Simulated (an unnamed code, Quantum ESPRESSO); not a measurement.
# Tuning the work function of Rh(100), part 8 of 9

Which overlayers raise and which lower the work function of Rh(100), and does electronegativity predict it?

Quantum ESPRESSO 7.5; plane-wave DFT, PBEsol, GBRV ultrasoft pseudopotentials; geometry by the unnamed code with PAW datasets.

So far. Step 12 (Projections on atomic orbitals, Au overlayer): The atomic orbitals miss 0.1 % of the occupied states; for empty states the projections can miss much more. Step 13 (Geometry from the unnamed code, Pd overlayer): The relaxation lowers the energy by 6 meV an atom. Held were the atoms numbered 1, 2 and 3; the forces quoted are those on the free ones.

### 14. Self-consistent run, Pd overlayer

Level of this step: plane-wave DFT, PBEsol, GBRV ultrasoft pseudopotentials (Quantum ESPRESSO 7.5).

The input, Pd.esm.in:

```
&control
  prefix = 'Pd.esm'
  outdir = './out'
  pseudo_dir = './pseudo'
  calculation = 'scf'
  tprnfor = .true.
/
&system
  ibrav = 0
  nat = 6
  ntyp = 2
  ecutwfc = 40
  ecutrho = 200
  occupations = 'smearing'
  smearing = 'mv'
  degauss = 0.02
  assume_isolated = 'esm'
  esm_bc = 'bc1'
/
&electrons
  conv_thr = 1e-07
  mixing_beta = 0.4
  electron_maxstep = 120
  mixing_mode = 'local-TF'
/
ATOMIC_SPECIES
  Rh  102.9055  rh_pbesol_v1.4.uspp.F.UPF
  Pd  106.4200  pd_pbesol_v1.4.uspp.F.UPF
CELL_PARAMETERS angstrom
  2.68700576850000 0.00000000000000 0.00000000000000
  0.00000000000000 2.68700576850000 0.00000000000000
  0.00000000000000 0.00000000000000 26.60000000000000
ATOMIC_POSITIONS crystal
  Rh  0.000000000000 0.000000000000 -0.180831210301
  Rh  0.500000000000 0.500000000000 -0.109402638901
  Rh  0.000000000000 0.000000000000 -0.037974067501
  Rh  0.500000000000 0.500000000000 0.035578328785
  Rh  -0.000000000000 0.000000000000 0.106509218895
  Pd  0.500000000000 0.500000000000 0.180831210301
K_POINTS automatic
  10 10 1 0 0 0
```

Launch:

```sh
> OMP_NUM_THREADS=1 mpirun -n 4 pw.x -nk 4 -in Pd.esm.in > Pd.esm.out
```

Output:

```text
[banner, memory and clock lines left out]
Program PWSCF v.7.5 starts

          URL

     Message from routine setup:
     using ibrav=0 with symmetry is DISCOURAGED, use correct ibrav instead

     G-vector sticks info

     bravais-lattice index     =            0
     lattice parameter (alat)  =       5.0777  a.u.
     unit-cell volume          =    1296.0311 (a.u.)^3
     number of atoms/cell      =            6
     number of atomic types    =            2
     number of electrons       =        91.00
     number of Kohn-Sham states=           55
     kinetic-energy cutoff     =      40.0000  Ry
     charge density cutoff     =     200.0000  Ry
     scf convergence threshold =      1.0E-07
     mixing beta               =       0.4000
     number of iterations used =            8  local-TF  mixing
     Exchange-correlation= SLA  PW   PSX  PSC
                           (   1   4  10   8   0   0   0)

     Effective Screening Medium Method
     Boundary Conditions: Vacuum-Slab-Vacuum
     total charge in unit cell        =   0.0000
     grid points for fit at edges     =        4

     celldm(1)=   5.077705  celldm(2)=   0.000000  celldm(3)=   0.000000
     celldm(4)=   0.000000  celldm(5)=   0.000000  celldm(6)=   0.000000

     crystal axes: (cart. coord. in units of alat)
               a(1) = (   1.000000   0.000000   0.000000 )
               a(2) = (   0.000000   1.000000   0.000000 )
               a(3) = (   0.000000   0.000000   9.899495 )

     reciprocal axes: (cart. coord. in units 2 pi/alat)
               b(1) = (  1.000000  0.000000  0.000000 )
               b(2) = (  0.000000  1.000000  0.000000 )
               b(3) = (  0.000000  0.000000  0.101015 )

     PseudoPot. # 1 for Rh read from file:
     ./pseudo/rh_pbesol_v1.4.uspp.F.UPF
     Pseudo is Ultrasoft + core correction, Zval = 15.0
     Generated by new atomic code, or converted to UPF format
     Using radial grid of  969 points,  7 beta functions with:
                l(1) =   0
                l(2) =   0
                l(3) =   1
                l(4) =   1
                l(5) =   2
                l(6) =   2
                l(7) =   2
     Q(r) pseudized with  8 coefficients,  rinner =    1.200   1.200   1.200
                                                       1.200   1.200

     PseudoPot. # 2 for Pd read from file:
     ./pseudo/pd_pbesol_v1.4.uspp.F.UPF
     Pseudo is Ultrasoft + core correction, Zval = 16.0
     Generated by new atomic code, or converted to UPF format
     Using radial grid of  887 points,  6 beta functions with:
                l(1) =   0
                l(2) =   0
                l(3) =   1
                l(4) =   1
                l(5) =   2
                l(6) =   2
     Q(r) pseudized with  8 coefficients,  rinner =    1.130   1.130   1.130
                                                       1.130   1.130

     atomic species   valence    mass     pseudopotential
     Rh               15.00   102.90550     Rh( 1.00)
     Pd               16.00   106.42000     Pd( 1.00)

      8 Sym. Ops. (no inversion) found

   Cartesian axes

     site n.     atom                  positions (alat units)
         1        Rh     tau(   1) = (   0.0000000   0.0000000  -1.7901377  )
         2        Rh     tau(   2) = (   0.5000000   0.5000000  -1.0830309  )
         3        Rh     tau(   3) = (   0.0000000   0.0000000  -0.3759241  )
         4        Rh     tau(   4) = (   0.5000000   0.5000000   0.3522075  )
         5        Rh     tau(   5) = (   0.0000000   0.0000000   1.0543875  )
         6        Pd     tau(   6) = (   0.5000000   0.5000000   1.7901377  )

     number of k points=    21  Marzari-Vanderbilt smearing, width (Ry)=  0.0200
                       cart. coord. in units 2pi/alat
        k(    1) = (   0.0000000   0.0000000   0.0000000), wk =   0.0200000
        k(    2) = (   0.0000000   0.1000000   0.0000000), wk =   0.0800000
        k(    3) = (   0.0000000   0.2000000   0.0000000), wk =   0.0800000
        k(    4) = (   0.0000000   0.3000000   0.0000000), wk =   0.0800000
        k(    5) = (   0.0000000   0.4000000   0.0000000), wk =   0.0800000
        k(    6) = (   0.0000000  -0.5000000   0.0000000), wk =   0.0400000
        k(    7) = (   0.1000000   0.1000000   0.0000000), wk =   0.0800000
        k(    8) = (   0.1000000   0.2000000   0.0000000), wk =   0.1600000
        k(    9) = (   0.1000000   0.3000000   0.0000000), wk =   0.1600000
        k(   10) = (   0.1000000   0.4000000   0.0000000), wk =   0.1600000
        k(   11) = (   0.1000000  -0.5000000   0.0000000), wk =   0.0800000
        k(   12) = (   0.2000000   0.2000000   0.0000000), wk =   0.0800000
        k(   13) = (   0.2000000   0.3000000   0.0000000), wk =   0.1600000
        k(   14) = (   0.2000000   0.4000000   0.0000000), wk =   0.1600000
        k(   15) = (   0.2000000  -0.5000000   0.0000000), wk =   0.0800000
        k(   16) = (   0.3000000   0.3000000   0.0000000), wk =   0.0800000
        k(   17) = (   0.3000000   0.4000000   0.0000000), wk =   0.1600000
        k(   18) = (   0.3000000  -0.5000000   0.0000000), wk =   0.0800000
        k(   19) = (   0.4000000   0.4000000   0.0000000), wk =   0.0800000
        k(   20) = (   0.4000000  -0.5000000   0.0000000), wk =   0.0800000
        k(   21) = (  -0.5000000  -0.5000000   0.0000000), wk =   0.0200000

     Dense  grid:    62047 G-vectors     FFT dimensions: (  24,  24, 240)

     Smooth grid:    44311 G-vectors     FFT dimensions: (  24,  24, 216)

     Initial potential from superposition of free atoms

     starting charge      87.9995, renormalised to      91.0000

     negative rho (up, down):  3.503E-01 0.000E+00
     Starting wfcs are   72 randomized atomic wfcs

     Self-consistent Calculation

     iteration #  1     ecut=    40.00 Ry     beta= 0.40
     Davidson diagonalization with overlap
     ethr =  1.00E-02,  avg # of iterations =  1.9

     negative rho (up, down):  3.413E-01 0.000E+00

     total energy              =   -1051.11993355 Ry
     estimated scf accuracy    <     221.96404857 Ry

     iteration #  2     ecut=    40.00 Ry     beta= 0.40
     Davidson diagonalization with overlap
     ethr =  1.00E-02,  avg # of iterations =  1.0

     negative rho (up, down):  3.571E-01 0.000E+00

     total energy              =   -1054.22933085 Ry
     estimated scf accuracy    <       6.12301629 Ry

     iteration #  3     ecut=    40.00 Ry     beta= 0.40
     Davidson diagonalization with overlap
     ethr =  6.73E-03,  avg # of iterations =  1.0

[...]
-55.0560 -54.7779 -54.7720 -52.1834 -52.1397 -52.0892 -51.9802 -51.8051
   -51.7036 -51.6945 -51.6735 -51.6352 -51.6036 -51.5863 -51.4761 -51.3903
   -51.0611 -51.0453 -10.8452 -10.8366 -10.2471 -10.2396  -9.3890  -9.3701
    -8.8643  -8.8280  -8.6086  -8.5371  -8.4773  -8.4255  -8.2250  -8.1400
    -7.8927  -7.7911  -7.5958  -7.5248  -7.0495  -6.9918  -6.7775  -6.6360
    -5.9593  -5.7819  -5.7713  -5.4945  -5.1683  -4.9804  -4.8019  -4.6402
    -2.6984  -2.6889  -2.3687  -2.2238  -2.1174  -2.0070   0.8042

          k = 0.2000 0.2000 0.0000 (  5511 PWs)   bands (ev):

   -54.8671 -54.8626 -54.7838 -52.0354 -51.9891 -51.8925 -51.8837 -51.8103
   -51.8077 -51.6740 -51.6533 -51.6248 -51.5842 -51.5626 -51.5277 -51.1701
   -51.1680 -51.0510 -11.0731 -10.3838 -10.0680  -9.6650  -9.6049  -9.3994
    -9.3843  -9.2401  -9.0820  -8.9933  -8.9871  -8.5653  -8.4395  -7.9821
    -7.7842  -7.7630  -7.5051  -7.4529  -7.1693  -7.1649  -7.0171  -6.7837
    -6.7277  -6.6728  -6.4491  -6.1416  -6.0577  -5.9359  -5.7083  -5.2775
    -5.1119  -4.4475  -4.3940  -3.1969  -1.7408  -0.1872   0.9998

          k = 0.2000 0.3000 0.0000 (  5542 PWs)   bands (ev):

   -54.9519 -54.8565 -54.7748 -52.0406 -52.0256 -51.9606 -51.9366 -51.8584
   -51.8124 -51.7122 -51.6872 -51.6482 -51.6198 -51.5854 -51.5461 -51.2769
   -51.1617 -51.0463 -10.5118 -10.1397  -9.8577  -9.8329  -9.6475  -9.3533
    -9.3294  -9.1893  -8.8866  -8.8281  -8.6845  -8.5195  -8.3860  -8.1501
    -7.9793  -7.7292  -7.5248  -7.2243  -7.0885  -7.0526  -6.8988  -6.7986
    -6.6052  -6.4045  -6.1156  -6.0208  -5.8036  -5.6317  -5.4130  -5.0754
    -4.7913  -4.5471  -3.6266  -2.2905  -0.7131   0.8935   2.0580

          k = 0.2000 0.4000 0.0000 (  5549 PWs)   bands (ev):

   -55.0216 -54.8499 -54.7675 -52.1194 -52.0815 -52.0433 -51.9571 -51.8462
   -51.7951 -51.7301 -51.6911 -51.6680 -51.6606 -51.5980 -51.5554 -51.3582
   -51.1559 -51.0433 -10.3841 -10.3195 -10.0693 -10.0525  -9.7712  -9.7217
    -9.3179  -9.1545  -8.9689  -8.8285  -8.5461  -8.3896  -8.1757  -7.8974
    -7.7796  -7.6907  -7.5224  -7.2436  -7.1804  -7.0264  -6.9025  -6.5813
    -6.3832  -5.9904  -5.6427  -5.4587  -5.0835  -4.8936  -4.8396  -4.7082
    -3.9806  -3.5420  -2.5065  -1.2583   0.1486   0.7888   1.7031

          k = 0.2000-0.5000 0.0000 (  5566 PWs)   bands (ev):

   -55.0481 -54.8474 -54.7647 -52.1526 -52.1054 -52.0829 -51.9732 -51.8308
   -51.7772 -51.7137 -51.7090 -51.6817 -51.6770 -51.6039 -51.5579 -51.3876
   -51.1537 -51.0424 -10.4493 -10.4087 -10.1954 -10.1492  -9.8224  -9.7842
    -9.2872  -9.2356  -8.9510  -8.9495  -8.5053  -8.4891  -7.9806  -7.9103
    -7.6608  -7.5847  -7.5237  -7.2704  -7.1769  -7.0617  -6.6989  -6.6968
    -6.1039  -5.8185  -5.4806  -5.3676  -4.9085  -4.6895  -4.6559  -4.5308
    -1.7997  -1.6920  -1.4359  -1.3615  -0.9950  -0.9439   1.3953

          k = 0.3000 0.3000 0.0000 (  5571 PWs)   bands (ev):

   -54.9450 -54.9407 -54.7656 -52.0168 -52.0083 -51.9979 -51.9595 -51.9228
   -51.8801 -51.7517 -51.7255 -51.6624 -51.6598 -51.6487 -51.5740 -51.2723
   -51.2709 -51.0421 -10.4221 -10.1341 -10.0351  -9.8723  -9.7248  -9.5502
    -9.5342  -9.4042  -9.1558  -8.8151  -8.7555  -8.5833  -8.3397  -8.2608
    -8.0877  -7.6209  -6.9628  -6.7475  -6.5312  -6.5015  -6.4924  -6.2919
    -6.1110  -6.0243  -5.9140  -5.8621  -5.7147  -5.6284  -5.1641  -5.0911
    -4.4771  -3.9751  -2.5735  -1.1758   0.3847   1.9290   3.0571

          k = 0.3000 0.4000 0.0000 (  5568 PWs)   bands (ev):

   -55.0120 -54.9355 -54.7582 -52.0915 -52.0563 -52.0443 -51.9802 -51.9024
   -51.8613 -51.7795 -51.7395 -51.6998 -51.6915 -51.6699 -51.5915 -51.3558
   -51.2675 -51.0392 -10.5618 -10.4391 -10.3594 -10.2714  -9.8825  -9.8677
    -9.8148  -9.7299  -9.1260  -9.0171  -8.9349  -8.9213  -8.0875  -7.9696
    -7.3955  -7.2648  -6.7108  -6.5338  -6.4618  -6.2673  -6.0731  -6.0509
    -5.9779  -5.7711  -5.4691  -5.1938  -4.9255  -4.8748  -4.8323  -4.4913
    -3.7478  -2.5944  -1.1921   0.1601   1.2705   1.5517   2.3940

          k = 0.3000-0.5000 0.0000 (  5576 PWs)   bands (ev):

   -55.0382 -54.9328 -54.7554 -52.1245 -52.0822 -52.0767 -51.9905 -51.8790
   -51.8442 -51.7823 -51.7348 -51.7211 -51.7149 -51.6736 -51.5986 -51.3867
   -51.2659 -51.0381 -10.6279 -10.5696 -10.4610 -10.4446 -10.0031  -9.9572
    -9.9430  -9.8673  -9.1506  -9.1245  -9.0554  -9.0301  -7.8791  -7.8121
    -7.1401  -7.0044  -6.7081  -6.5347  -6.4919  -6.2036  -6.1630  -6.0619
    -5.7876  -5.6200  -5.1175  -4.9851  -4.7292  -4.6208  -4.5819  -4.3830
    -1.3861  -1.2857  -0.4271  -0.3687   0.6564   0.7436   2.3491

          k = 0.4000 0.4000 0.0000 (  5574 PWs)   bands (ev):

   -55.0050 -55.0034 -54.7507 -52.1081 -52.1020 -52.0398 -52.0149 -51.9217
   -51.8396 -51.8311 -51.7532 -51.7369 -51.7310 -51.7143 -51.6047 -51.3554
   -51.3535 -51.0360 -10.9264 -10.8508 -10.6190 -10.6056 -10.3135 -10.1889
    -9.9749  -9.9640  -9.4437  -9.4109  -9.0584  -8.9475  -8.1064  -7.9165
    -6.9180  -6.6983  -6.2971  -5.9953  -5.7596  -5.6445  -5.5776  -5.2859
    -5.2815  -5.1530  -4.9202  -4.8798  -4.7830  -4.7150  -4.5639  -4.2599
    -2.9387  -1.3650   0.2516   0.6592   1.6684   2.0203   3.0698

          k = 0.4000-0.5000 0.0000 (  5588 PWs)   bands (ev):

   -55.0303 -55.0013 -54.7478 -52.1339 -52.1205 -52.0582 -52.0233 -51.8994
   -51.8427 -51.8249 -51.7638 -51.7519 -51.7504 -51.7289 -51.6094 -51.3867
   -51.3540 -51.0348 -11.0634 -11.0039 -10.7326 -10.7259 -10.4594 -10.3637
   -10.0680 -10.0551  -9.5853  -9.5840  -9.0380  -9.0306  -7.9362  -7.9039
    -6.6288  -6.5657  -6.2454  -6.0067  -5.6683  -5.3950  -5.2700  -5.1447
    -5.1252  -4.9697  -4.7864  -4.5583  -4.5426  -4.4439  -4.3470  -4.0279
    -1.1376  -1.0878   0.3518   0.3785   2.0530   2.0693   3.6007

          k =-0.5000-0.5000 0.0000 (  5536 PWs)   bands (ev):

   -55.0273 -55.0273 -54.7449 -52.1459 -52.1459 -52.0499 -52.0499 -51.8614
   -51.8614 -51.8271 -51.7831 -51.7660 -51.7660 -51.7452 -51.6128 -51.3868
   -51.3868 -51.0335 -11.2233 -11.1627 -10.8301 -10.8301 -10.6467 -10.5470
   -10.1301 -10.1301  -9.7769  -9.7520  -9.0349  -9.0349  -7.8702  -7.8702
    -6.3553  -6.3553  -6.2651  -5.9980  -5.5486  -5.2531  -4.9091  -4.9091
    -4.8833  -4.7608  -4.5466  -4.2068  -4.1483  -4.1298  -4.0009  -3.6124
    -1.1112  -1.1112   0.6817   0.6817   2.7330   2.7331   4.6023

     the Fermi energy is    -5.1633 ev

!    total energy              =   -1054.27114244 Ry
     estimated scf accuracy    <          6.2E-09 Ry
     smearing contrib. (-TS)   =      -0.00147532 Ry
     internal energy E=F+TS    =   -1054.26966712 Ry

     The total energy is F=E-TS. E is the sum of the following terms:
     one-electron contribution =   29107.24637070 Ry
     hartree contribution      =  -14558.66965014 Ry
     xc contribution           =    -179.75332385 Ry
     ewald contribution        =  -15423.09306383 Ry

     convergence has been achieved in  34 iterations

     negative rho (up, down):  3.604E-01 0.000E+00

     Forces acting on atoms (cartesian axes, Ry/au):

     atom    1 type  1   force =     0.00000000    0.00000000    0.03234819
     atom    2 type  1   force =     0.00000000    0.00000000   -0.02146243
     atom    3 type  1   force =     0.00000000    0.00000000    0.00661303
     atom    4 type  1   force =     0.00000000    0.00000000    0.00223311
     atom    5 type  1   force =     0.00000000    0.00000000   -0.00148504
     atom    6 type  2   force =     0.00000000    0.00000000   -0.01821811

     Total force =     0.043473     Total SCF correction =     0.000909

     XML data file, charge density, pseudopotentials, collected wavefunctions

Note: The following floating-point exceptions are signalling: IEEE_DIVIDE_BY_ZERO IEEE_UNDERFLOW_FLAG
Note: The following floating-point exceptions are signalling: IEEE_DIVIDE_BY_ZERO IEEE_UNDERFLOW_FLAG
Note: The following floating-point exceptions are signalling: IEEE_DIVIDE_BY_ZERO IEEE_UNDERFLOW_FLAG
Note: The following floating-point exceptions are signalling: IEEE_DIVIDE_BY_ZERO IEEE_UNDERFLOW_FLAG
```

Read from the output:

* free energy: -14344.0896 eV
* Fermi energy: -5.163 eV
* vacuum line at the lower end of the cell, over the Fermi level: 5.210 eV
* vacuum line at the upper end of the cell, over the Fermi level: 5.117 eV

The potential energy, planar mean oscillates, so the rows of the table below give means over windows of 1.94 Å about each position, cut where the curve ends. Its maxima inside the range that stand out by 2 % of the span (Å: eV): -3.9: -2.85, -2.0: -3.21, 0.0: -2.48, 1.9: -3.29, 3.9: -1.68. Its minima: -4.8: -15.5, -2.9: -15.9, -1.0: -15.9, 1.0: -15.9, 2.9: -15.7, 4.8: -10.5.

Electrostatic potential energy of an electron; zero at the Fermi level. The potential energy, planar mean by z; means over each step:

| z (Å) | potential energy, planar mean (eV) |
| --- | --- |
| -12.33 | 5.21 |
| -10.39 | 5.21 |
| -8.45 | 5.20 |
| -6.51 | 3.61 |
| -4.57 | -9.29 |
| -2.63 | -9.75 |
| -0.69 | -9.54 |
| 1.25 | -9.83 |
| 3.19 | -9.10 |
| 5.13 | -5.17 |
| 7.07 | 4.83 |
| 9.01 | 5.11 |
| 10.95 | 5.12 |
| 12.89 | 5.12 |

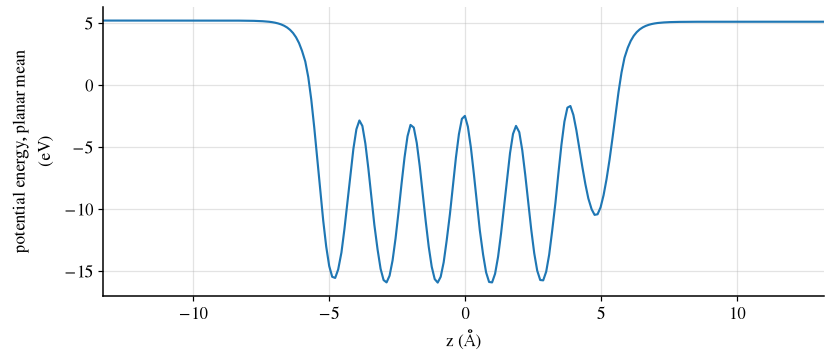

Potential energy, planar mean against z.

The covered face stands at 5.12 eV against 5.25 eV when clean.

Inside the slab this potential holds the local part of the pseudopotentials, which can be repulsive at the nuclei; only its value in the vacuum has a meaning of its own.

(Continued in part 9 of 9.)

[Logs are printed without paths, hosts, clocks, repeated set-up lines and the standing remarks that a program may print on its own settings, such as how far it seeks lower states.]

[Hosts, paths, dates, database ids (printed as entryN), source tags and the programs' standing remarks are cut or masked in the printed files.]

[Maps of the electrostatic potential energy from the unnamed code leave out the sawtooth potential of an applied field or a dipole correction, so their vacuum need not be flat; planar profiles and work functions include it.]
